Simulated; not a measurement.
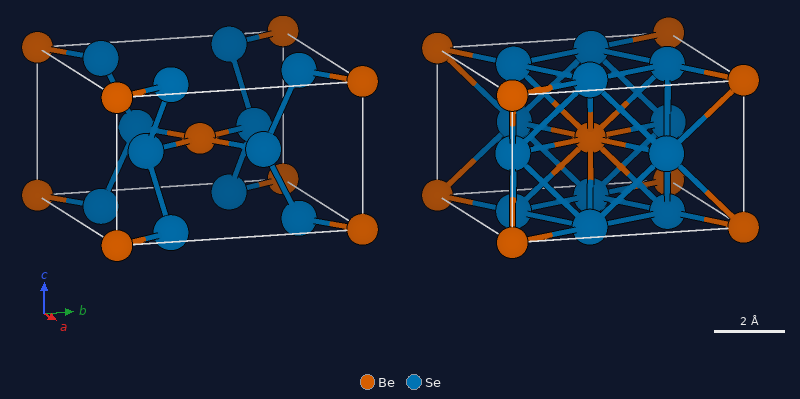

Two geometries of crystalline BeSe4 (a generated structure, set up in I4/m) (coarse preliminary run), drawn at one scale. One is the start of a relaxation, the other its converged end. The picture is a ball-and-stick view of the conventional cell (2 times the calculation's cell), seen slightly off an axis. Lengths and directions refer to the drawn axes.

Level of theory: DFT PBE, scalar-relativistic, plane waves, PAW. Settings: plane-wave cutoff 420 eV; k-point mesh 6 × 6 × 6; occupations gaussian; smearing width 0.1 eV; no spin polarisation; cell and atoms relaxed; force threshold 0.04 eV/Å; at most 70 steps.

Question: Which of the two is the end point?

Answer: The left one is the relaxed one. The largest moves relative to the cell, 0.96 Å, are those of Se atoms. Be stays in place. The drawn cell changes as follows: a = b 7.018 → 7.454 Å (+6.2 %), c 4.341 → 4.365 Å (+0.5 %); the volume changes by +13.4 %. Near-neighbour distances that change, for instance: Se–Se 3.141 → 4.214 Å, Be–Se 3.140 → 2.408 Å, Se–Se 3.109 → 2.516 Å, Be–Se 3.106 → 3.694 Å. The space group stays I4/m (No. 87). The energy falls by 730 meV per atom in 11 accepted moves (13 points after the start). The largest force component goes from 0.32 to 0.0053 eV/Å. The pressure goes from −6.42 to 0.08 GPa. The line search rejected the trial step at point 6 of the run, counted from 0. The SCF was repeated once at an unchanged geometry on a basis and grid sized afresh for the cell, which shifted the energy by 0.2 meV per atom at most.

Cost: the PBE cell relaxation behind this (5 atoms in its input) needed 3.8 min (wall time) on one thread of Arm Neoverse N1, with a peak memory of 0.46 GiB. The command was `dft run input.yaml --threads 1 --pin off --max-ram 2560MiB --backend cpu --events-out ev --progress --plain --runs-dir out`. The host was shared, and the program was a development build.
